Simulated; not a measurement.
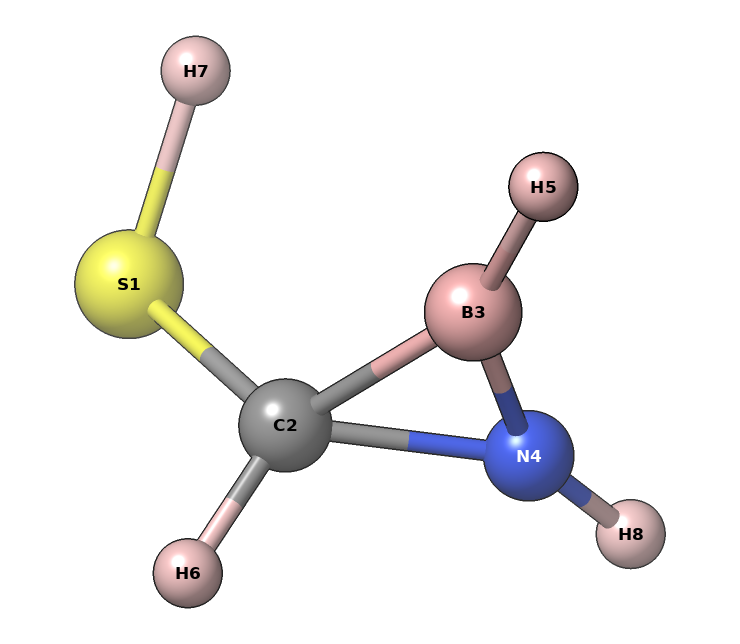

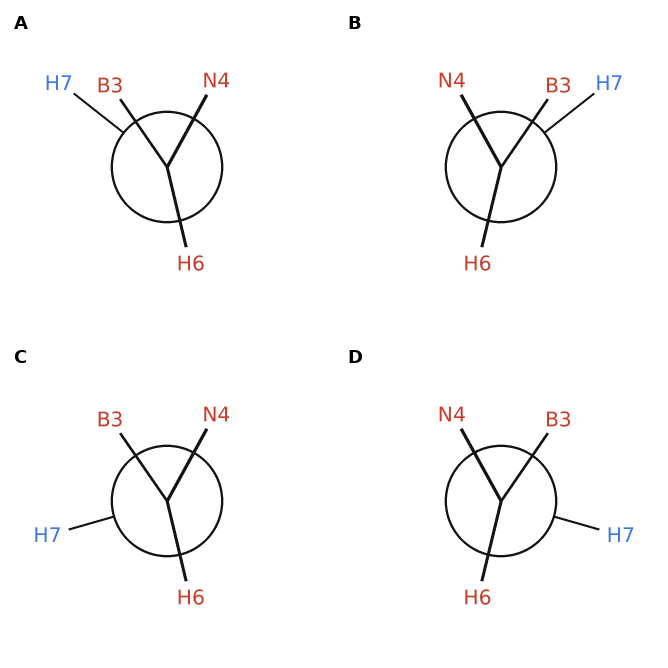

Atoms fade into the background with distance from the viewer. Bonds that would overlap in a projection are set slightly apart. The computed structure is the end point of a PBE-D4/def2-SVP optimisation. No frequency run is at hand to confirm it as a minimum.

Question: Which Newman projection shows the view along C2–S1, with C2 in front?

Answer: A. The torsion angle N4–C2–S1–H7 is −75°, synclinal (gauche).

Timing: the run behind this (8 atoms in its input) took 27 s of wall time on 2 threads of Arm Neoverse V2. The host was shared, and the program was a development build.
